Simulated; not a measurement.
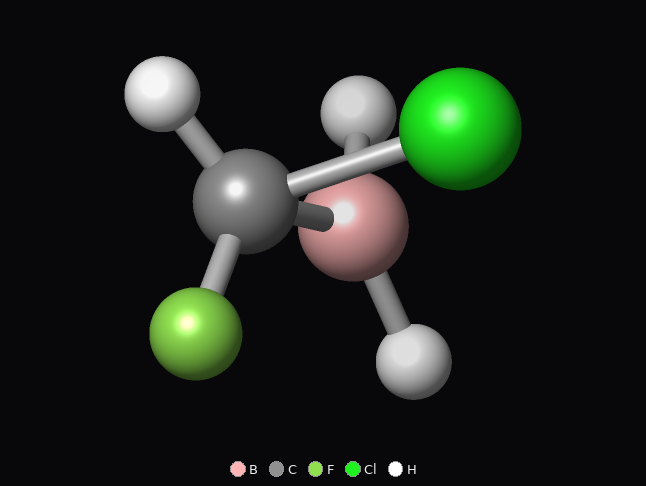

The structure as it stands in the input.

Input file:

```yaml
crystal:
  periodic: [false, false, false]
  atoms:
    - {symbol: B, position_ang: [-0.329337, 0.790041, 0.065938]}
    - {symbol: C, position_ang: [0.551832, -0.481111, -0.038057]}
    - {symbol: F, position_ang: [1.012143, -1.095017, 1.056494]}
    - {symbol: Cl, position_ang: [-1.150604, -1.121250, -0.475020]}
    - {symbol: H, position_ang: [-0.433983, 1.484441, -0.895719]}
    - {symbol: H, position_ang: [-0.766044, 1.080449, 1.134349]}
    - {symbol: H, position_ang: [1.177293, -0.725655, -0.893784]}
basis:
  gaussian: {orbitals: "6-31G*"}
hamiltonian: {xc: {name: revPBE}}
md: {timestep: 2 fs, n_steps: 50, ensemble: nve, temperature: 500, initial_velocities: maxwell_boltzmann, seed: 331}
```

Command:

```sh
dft run in.yaml --threads 2 --pin off --events-out ev --progress --plain --max-ram 4352MiB
```

Output (its end):

```
mean field -16996.34298934 eV, -624.6040843233 hartree, gradient 1.9e-5 eV, S^2 0.000000; 1 other end points of the search recorded, 0 dependent functions left out
the calculation of the forces begins
reference -16996.34301560 eV, -624.6040852883 hartree; 20, 20 occupied and 50, 50 virtual orbitals, 795 factors
md step    50: t =   100.00 fs  T =   304.3 K  F+E_penalty+E_count = -16996.34298934 eV  E_kin = 0.196700 eV  conserved = -16996.14628937 eV  (26 SCF iters)
Total energy: -16996.34301560 eV, -624.6040852883 hartree
Atom 0 at    -0.389713     0.688238     0.026010 Å, force     0.131557    -0.651135     1.575399 eV/Å
Atom 1 at     0.696433    -0.440440    -0.012559 Å, force    -0.642255    -0.578711    -1.188445 eV/Å
Atom 2 at     1.038483    -1.081251     1.076069 Å, force     0.714533    -0.296752     1.381989 eV/Å
Atom 3 at    -1.194146    -1.098443    -0.485893 Å, force    -0.405854    -0.086836    -0.298617 eV/Å
Atom 4 at    -0.511388     1.453319    -0.831541 Å, force    -0.107995     0.762803    -0.896147 eV/Å
Atom 5 at    -0.756516     0.855096     1.176526 Å, force     0.018487     0.328655    -0.367624 eV/Å
Atom 6 at     1.204490    -0.923590    -0.862322 Å, force     0.291528     0.521977    -0.206555 eV/Å
Dipole moment:     0.340356    -0.128216    -0.131307 e Å
```

The run converged.

The calculation behind this (7 atoms in its input) took 46 s (wall time) on 2 threads of Arm Neoverse V1. The host was shared with other jobs. The program was a development build.
